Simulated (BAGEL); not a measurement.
**CH8NSi+ (SMILES C[NH2+][SiH3]) at HF/cc-pVDZ (density fitting with qzvpp-jkfit)**

Aim: the vertical singlet–triplet gap of CH8NSi+ at HF/cc-pVDZ (density fitting with qzvpp-jkfit), from 2 runs. 

Program for the calculation: BAGEL 1.2.2.

3 further runs of the same task are left out: 1 that didn't finish, 2 set aside as unsound or not needed.

**1. The structure to begin with**

CH8NSi+ has 11 atoms, charge +1, and is taken as a singlet. As SMILES, `C[NH2+][SiH3]`. The shape is that of a GFN2-xTB optimisation.

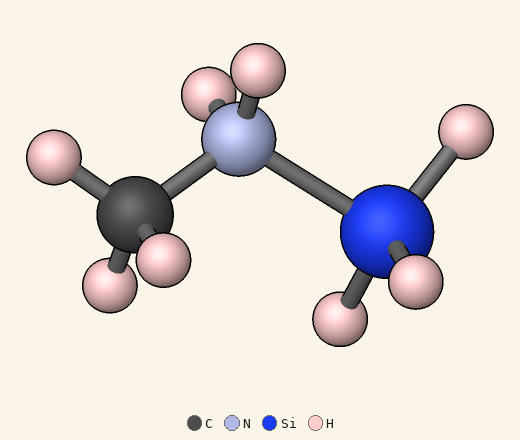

The structure, seen from a chosen angle (carbon dark grey, nitrogen light blue, silicon blue, hydrogen pink).

**2. A single-point energy at HF/cc-pVDZ (density fitting with qzvpp-jkfit)**

File hf.json:

```json
{ "bagel" : [

{
  "title" : "molecule",
  "basis" : "cc-pvdz.json",
  "df_basis" : "qzvpp-jkfit",
  "angstrom" : true,
  "geometry" : [
    { "atom" : "C", "xyz" : [       1.341980,       0.182730,      -0.100950 ] },
    { "atom" : "N", "xyz" : [       0.121750,      -0.300820,       0.575810 ] },
    { "atom" : "Si", "xyz" : [      -1.510490,       0.059300,      -0.373650 ] },
    { "atom" : "H", "xyz" : [       2.232460,      -0.047670,       0.481760 ] },
    { "atom" : "H", "xyz" : [       1.431870,      -0.288850,      -1.076320 ] },
    { "atom" : "H", "xyz" : [       1.283370,       1.259400,      -0.237710 ] },
    { "atom" : "H", "xyz" : [       0.082650,       0.120440,       1.506990 ] },
    { "atom" : "H", "xyz" : [       0.217210,      -1.307590,       0.729890 ] },
    { "atom" : "H", "xyz" : [      -2.468530,      -0.542200,       0.543280 ] },
    { "atom" : "H", "xyz" : [      -1.473520,       1.514000,      -0.428550 ] },
    { "atom" : "H", "xyz" : [      -1.258750,      -0.648730,      -1.620530 ] }
  ]
},

{ "title" : "hf", "charge" : 1 },

{ "title" : "print", "file" : "orbitals.molden", "orbitals" : true }

]}
```

The basis set cc-pVDZ is read from a file made from the Basis Set Exchange's data (not shown).

Launch:

```bash
$ BAGEL_NUM_THREADS=1 BAGEL hf.json > hf.out
```

Output:

```text
* using 1 threads per process

  ===============================================================
  ===============================================================

  *** Geometry ***

  { "atom" : "C", "xyz" : [      2.535975,      0.345310,     -0.190768 ] },
  { "atom" : "N", "xyz" : [      0.230074,     -0.568467,      1.088123 ] },
  { "atom" : "Si", "xyz" : [     -2.854412,      0.112061,     -0.706096 ] },
  { "atom" : "H", "xyz" : [      4.218738,     -0.090083,      0.910394 ] },
  { "atom" : "H", "xyz" : [      2.705842,     -0.545847,     -2.033950 ] },
  { "atom" : "H", "xyz" : [      2.425218,      2.379921,     -0.449207 ] },
  { "atom" : "H", "xyz" : [      0.156186,      0.227599,      2.847798 ] },
  { "atom" : "H", "xyz" : [      0.410467,     -2.470987,      1.379292 ] },
  { "atom" : "H", "xyz" : [     -4.664846,     -1.024610,      1.026650 ] },
  { "atom" : "H", "xyz" : [     -2.784549,      2.861045,     -0.809842 ] },
  { "atom" : "H", "xyz" : [     -2.378693,     -1.225922,     -3.062358 ] },

  Number of auxiliary basis functions:      424

  Since a DF basis is specified, we compute 2- and 3-index integrals:
    o Being stored without compression. Storage requirement is 0.025 GB

  Number of basis functions:       86
  Number of electrons      :       35

    * METHOD: MOLECULE                             0.27

  *** RHF ***

  === Nuclear Repulsion ===
   122.5147837806

      * DIIS with orbital gradients will be used.

  === RHF iteration (cc-pvdz.json) ===
      0       -385.57596635          0.01178749           0.07
      1       -385.67871200          0.00592107           0.07
      2       -385.69455578          0.00159840           0.06
      3       -385.69628593          0.00020385           0.06
      4       -385.69631133          0.00007521           0.06
      5       -385.69631467          0.00001212           0.06
      6       -385.69631485          0.00000339           0.06
      7       -385.69631486          0.00000077           0.05
      8       -385.69631486          0.00000014           0.06
      9       -385.69631486          0.00000004           0.07
     10       -385.69631486          0.00000001           0.06
    * SCF iteration converged.

    * Permanent dipole moment:
           (   -0.316945,     0.266796,    -0.545392) a.u.

    * METHOD: HF                                   0.91

    * METHOD: PRINT                                0.02

  ===============================================================
```

Wall time 1.4 s (1 thread of Intel Xeon Platinum 8375C at 2.90GHz (Ice Lake), shared host); peak memory 0.1 GiB.

**3. The triplet, same level**

File calc.json:

```json
{ "bagel" : [

{
  "title" : "molecule",
  "basis" : "cc-pvdz.json",
  "df_basis" : "qzvpp-jkfit",
  "angstrom" : "true",
  "geometry" : [
    { "atom" : "C", "xyz" : [    1.341980,    0.182730,   -0.100950 ] },
    { "atom" : "N", "xyz" : [    0.121750,   -0.300820,    0.575810 ] },
    { "atom" : "Si", "xyz" : [   -1.510490,    0.059300,   -0.373650 ] },
    { "atom" : "H", "xyz" : [    2.232460,   -0.047670,    0.481760 ] },
    { "atom" : "H", "xyz" : [    1.431870,   -0.288850,   -1.076320 ] },
    { "atom" : "H", "xyz" : [    1.283370,    1.259400,   -0.237710 ] },
    { "atom" : "H", "xyz" : [    0.082650,    0.120440,    1.506990 ] },
    { "atom" : "H", "xyz" : [    0.217210,   -1.307590,    0.729890 ] },
    { "atom" : "H", "xyz" : [   -2.468530,   -0.542200,    0.543280 ] },
    { "atom" : "H", "xyz" : [   -1.473520,    1.514000,   -0.428550 ] },
    { "atom" : "H", "xyz" : [   -1.258750,   -0.648730,   -1.620530 ] }
  ]
},
{
  "title" : "uhf",
  "charge" : 1,
  "nopen" : 2
},
{
  "title" : "print",
  "file" : "orbitals.molden",
  "orbitals" : "true"
}

]}
```

The basis set cc-pVDZ is read from a file made from the Basis Set Exchange's data (not shown).

Launch:

```bash
$ BAGEL_NUM_THREADS=1 BAGEL calc.json > calc.out
```

Output:

```text
* using 1 threads per process

  ===============================================================
  ===============================================================

  *** Geometry ***

  { "atom" : "C", "xyz" : [      2.535975,      0.345310,     -0.190768 ] },
  { "atom" : "N", "xyz" : [      0.230074,     -0.568467,      1.088123 ] },
  { "atom" : "Si", "xyz" : [     -2.854412,      0.112061,     -0.706096 ] },
  { "atom" : "H", "xyz" : [      4.218738,     -0.090083,      0.910394 ] },
  { "atom" : "H", "xyz" : [      2.705842,     -0.545847,     -2.033950 ] },
  { "atom" : "H", "xyz" : [      2.425218,      2.379921,     -0.449207 ] },
  { "atom" : "H", "xyz" : [      0.156186,      0.227599,      2.847798 ] },
  { "atom" : "H", "xyz" : [      0.410467,     -2.470987,      1.379292 ] },
  { "atom" : "H", "xyz" : [     -4.664846,     -1.024610,      1.026650 ] },
  { "atom" : "H", "xyz" : [     -2.784549,      2.861045,     -0.809842 ] },
  { "atom" : "H", "xyz" : [     -2.378693,     -1.225922,     -3.062358 ] },

  Number of auxiliary basis functions:      424

  Since a DF basis is specified, we compute 2- and 3-index integrals:
    o Being stored without compression. Storage requirement is 0.025 GB

  Number of basis functions:       86
  Number of electrons      :       35

    * METHOD: MOLECULE                             0.26

  *** Open-shell HF ***

  === Nuclear Repulsion ===
   122.5147837806

      * DIIS with orbital gradients will be used.

  === UHF iteration (cc-pvdz.json) ===
      0       -385.18778613          0.02287718           0.13
      1       -385.30894954          0.01607003           0.13
      2       -385.34634931          0.01020127           0.13
      3       -385.36927579          0.00361317           0.13
      4       -385.38503850          0.00218530           0.13
      5       -385.39079100          0.00126198           0.13
      6       -385.39282448          0.00060203           0.13
      7       -385.39342825          0.00039041           0.13
      8       -385.39383502          0.00019501           0.13
      9       -385.39397552          0.00010992           0.13
     10       -385.39401203          0.00007522           0.13
     11       -385.39403707          0.00002312           0.13
     12       -385.39403831          0.00000920           0.13
     13       -385.39403848          0.00000615           0.13
     14       -385.39403861          0.00000458           0.13
     15       -385.39403868          0.00000322           0.13
     16       -385.39403870          0.00000249           0.13
     17       -385.39403872          0.00000178           0.13
     18       -385.39403873          0.00000113           0.13
     19       -385.39403874          0.00000068           0.13
     20       -385.39403874          0.00000032           0.13
     21       -385.39403874          0.00000020           0.13
     22       -385.39403874          0.00000012           0.13
     23       -385.39403874          0.00000008           0.13
     24       -385.39403874          0.00000004           0.13
     25       -385.39403874          0.00000003           0.13
     26       -385.39403874          0.00000002           0.13
     27       -385.39403874          0.00000001           0.13
    * SCF iteration converged.

    * S^2 (UHF) is 2.0087

    * Permanent dipole moment:
           (   -0.267433,     0.708489,    -1.335523) a.u.

    * METHOD: UHF                                  3.89

    * METHOD: PRINT                                0.02

  ===============================================================
```

It took 4.5 s on 1 thread of Intel Xeon Platinum 8375C at 2.90GHz (Ice Lake), shared host; peak memory 0.1 GiB.

**4. Outcome**

At HF/cc-pVDZ (density fitting with qzvpp-jkfit):

| quantity | value |
| --- | --- |
| singlet: total energy | -385.69631 Eh |
| singlet: HOMO energy | -18.81 eV |
| singlet: LUMO energy | -2.02 eV |
| singlet: HOMO–LUMO gap | 16.78 eV |
| triplet: total energy | -385.39404 Eh |
| triplet: ⟨S²⟩ | 2.009 |
| vertical energy of the triplet above the singlet | 8.225 eV |

At this shape the triplet lies 8.23 eV (794 kJ/mol) above the singlet.
